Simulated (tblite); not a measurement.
# C2F2S (SMILES FC(F)=C=S) at GFN1-xTB

Aim: a geometry optimisation of C2F2S. 

Program for the calculation: tblite 0.8.0.

11 further runs of the same task are left out: 11 set aside as unsound or not needed.

### Step 1. The structure to begin with

C2F2S has 5 atoms, charge 0, and is taken as a singlet. As SMILES, `FC(F)=C=S`. The coordinates come from a GFN2-xTB relaxation. The run starts from this shape.

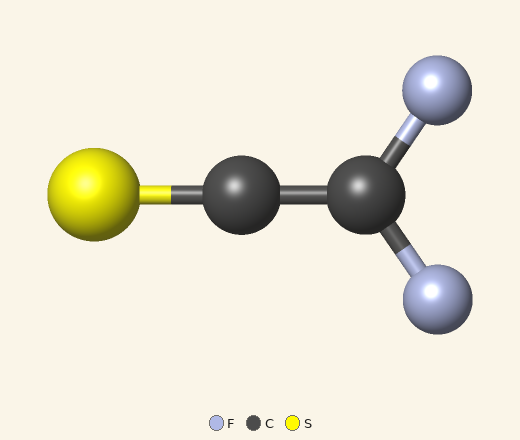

Viewed from a chosen angle; fluorine light blue, carbon dark grey, sulfur yellow.

### Step 2. A structure relaxation at GFN1-xTB

File start.xyz:

```xyz
5

F      1.472550    -0.771810     0.321250
C      0.206980    -0.344810     0.347690
F     -0.458530    -0.877240     1.376380
C     -0.304180     0.505830    -0.503760
S     -0.916810     1.488030    -1.541560
```

File script.py:

```python
import json
import numpy as np
from tblite.interface import Calculator
from tblite.interface import symbols_to_numbers
from scipy.optimize import minimize

symbols = list(map(str, np.loadtxt("start.xyz", skiprows=2, usecols=0, dtype=str, ndmin=1)))
numbers = np.array(symbols_to_numbers(symbols))
positions = np.loadtxt("start.xyz", skiprows=2, usecols=(1, 2, 3), ndmin=2) / 0.52917721

xtb = Calculator("GFN1-xTB", numbers, positions, charge=0, uhf=0)
xtb.set("verbosity", 0)
xtb.set("accuracy", 0.01)
last, frames, energies, grads = [None], [], [], []

def fun(x):
    xtb.update(x.reshape(-1, 3))
    last[0] = xtb.singlepoint(last[0])
    return float(last[0].get('energy')), last[0].get('gradient').ravel()

def show(x):
    e, g = fun(x)
    frames.append(x.reshape(-1, 3).tolist())
    energies.append(e)
    grads.append(g.reshape(-1, 3).tolist())
    print(f"{len(energies) - 1:4d} {e:16.9f} {np.abs(g).max():12.3e} {np.linalg.norm(g):12.3e}")

print("step      energy/Eh       max grad     grad norm")
show(positions.ravel())
opt = minimize(fun, positions.ravel(), jac=True, method="BFGS", callback=show, options={"gtol": 3e-05, "maxiter": 500})
print("converged:", opt.success, "-", opt.message)
fun(opt.x)
result = last[0]
final = opt.x.reshape(-1, 3)
print("final geometry (angstrom)")
for s, p in zip(symbols, final * 0.529177210903):
    print(f"{s:<2} {p[0]:12.6f} {p[1]:12.6f} {p[2]:12.6f}")
print(f"total energy: {result.get('energy') * 627.5095:.8f} kcal/mol")
eps = np.atleast_2d(result.get("orbital-energies")) * 27.211386
occ = np.atleast_2d(result.get("orbital-occupations"))
filled = occ.sum(axis=0) if eps.shape[0] == 1 else occ[0]
homo = np.nonzero(filled > 0.5)[0].max()
print("  MO   occupation   energy/eV")
for i in range(max(0, homo - 4), min(eps.shape[1], homo + 5)):
    print(f"{i + 1:4d} {filled[i]:10.4f} {eps[0, i]:12.4f}")
mu = result.get("dipole") * 2.541746
print(f"Dipole moment: {np.linalg.norm(mu):.4f} D, components " + " ".join(f"{c:.4f}" for c in mu))
q = result.get("charges")
print("Charges:", " ".join(f"{s}{i + 1}={c:+.4f}" for i, (s, c) in enumerate(zip(symbols, q))))
out = {k: np.asarray(result.get(k)).tolist() for k in ("energy", "gradient", "charges", "dipole", "orbital-energies", "orbital-occupations")}
out.update(symbols=symbols, positions=(positions * 0.529177210903).tolist(), final=final.tolist(), frames=frames, step_energies=energies, grads=grads, success=bool(opt.success))
json.dump(out, open("results.json", "w"))
```

On the command line:

```sh
$ python script.py
```

The program printed:

```text
step      energy/Eh       max grad     grad norm
   0    -18.109421947    7.395e-03    1.933e-02
   1    -18.109611901    3.194e-03    6.487e-03
   2    -18.109623582    1.834e-03    3.789e-03
   3    -18.109628901    5.564e-04    1.192e-03
   4    -18.109630605    4.370e-04    9.894e-04
   5    -18.109632927    4.990e-04    9.580e-04
   6    -18.109633916    3.574e-04    7.235e-04
   7    -18.109634479    2.515e-04    4.841e-04
   8    -18.109634843    2.164e-04    4.088e-04
   9    -18.109635095    2.259e-04    4.291e-04
  10    -18.109635459    2.219e-04    5.179e-04
  11    -18.109636042    3.527e-04    6.546e-04
  12    -18.109636919    4.156e-04    7.332e-04
  13    -18.109637687    3.032e-04    5.451e-04
  14    -18.109637969    1.184e-04    2.339e-04
  15    -18.109638025    6.616e-05    1.178e-04
  16    -18.109638045    5.982e-05    1.143e-04
  17    -18.109638074    6.753e-05    1.225e-04
  18    -18.109638107    5.652e-05    1.124e-04
  19    -18.109638123    3.226e-05    7.406e-05
  20    -18.109638130    2.727e-05    4.965e-05
converged: True - Optimization terminated successfully.
final geometry (angstrom)
F      1.469958    -0.769086     0.319512
C      0.211943    -0.345015     0.355273
F     -0.460606    -0.872490     1.371718
C     -0.302660     0.492343    -0.507250
S     -0.918624     1.494248    -1.539254
total energy: -11363.96996811 kcal/mol
  MO   occupation   energy/eV
  10     2.0000     -15.4165
  11     2.0000     -15.1001
  12     2.0000     -14.3246
  13     2.0000     -14.0440
  14     2.0000     -11.3897
  15     0.0000      -9.9010
  16     0.0000      -6.9867
  17     0.0000      -5.0590
  18     0.0000      -2.2084
Dipole moment: 1.5506 D, components -0.6108 0.9926 -1.0229
Charges: F1=-0.2245 C2=+0.4070 F3=-0.2245 C4=+0.0728 S5=-0.0308
```

Run time: 1.1 s. Hardware: 1 thread of Intel Xeon at 2.70GHz, shared host.

The path in brief:

| step | energy from the first frame kept (eV) | largest force (eV/Å) |
| --- | --- | --- |
| 0 | 0.0000 | 0.5814 |
| 1 | -0.0052 | 0.2439 |
| 2 | -0.0055 | 0.1343 |
| 3 | -0.0056 | 0.0345 |
| 4 | -0.0057 | 0.0259 |
| 5 | -0.0057 | 0.0357 |
| 6 | -0.0058 | 0.0226 |
| 7 | -0.0058 | 0.0145 |
| 8 | -0.0058 | 0.0123 |
| 9 | -0.0058 | 0.0127 |
| 10 | -0.0058 | 0.0137 |
| 11 | -0.0058 | 0.0193 |
| 12 | -0.0059 | 0.0219 |
| 13 | -0.0059 | 0.0160 |
| 14 | -0.0059 | 0.0065 |
| 15 | -0.0059 | 0.0042 |
| 16 | -0.0059 | 0.0038 |
| 17 | -0.0059 | 0.0035 |
| 18 | -0.0059 | 0.0032 |
| 19 | -0.0059 | 0.0022 |
| 20 | -0.0059 | 0.0018 |

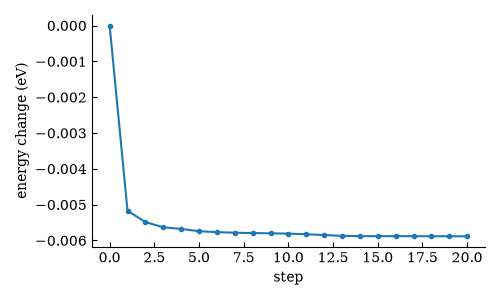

Energy along the run.

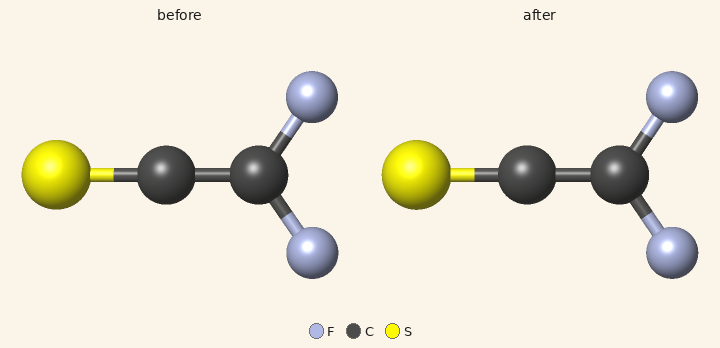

Before and after, at one scale.

After the run. Bond lengths: F1–C2 1.328 Å, C2–F3 1.328 Å, C2–C4 1.308 Å, C4–S5 1.565 Å. Angles: F1–C2–F3 111.9°, F1–C2–C4 124.0°, F3–C2–C4 124.0°, C2–C4–S5 180.0°.

### Step 3. What came out

At GFN1-xTB:

```
               quantity         value
total energy at the end  -18.10964 Eh
          dipole moment        1.55 D
            HOMO energy     -11.39 eV
            LUMO energy      -9.90 eV
          HOMO–LUMO gap       1.49 eV
```

In words: At the final geometry: Bond lengths: F1–C2 1.328 Å, C2–F3 1.328 Å, C2–C4 1.308 Å, C4–S5 1.565 Å. Angles: F1–C2–F3 111.9°, F1–C2–C4 124.0°, F3–C2–C4 124.0°, C2–C4–S5 180.0°. The optimisation took 20 steps and changed the energy by -0.006 eV. Mulliken charges run from -0.22 on F1 to +0.41 on C2.
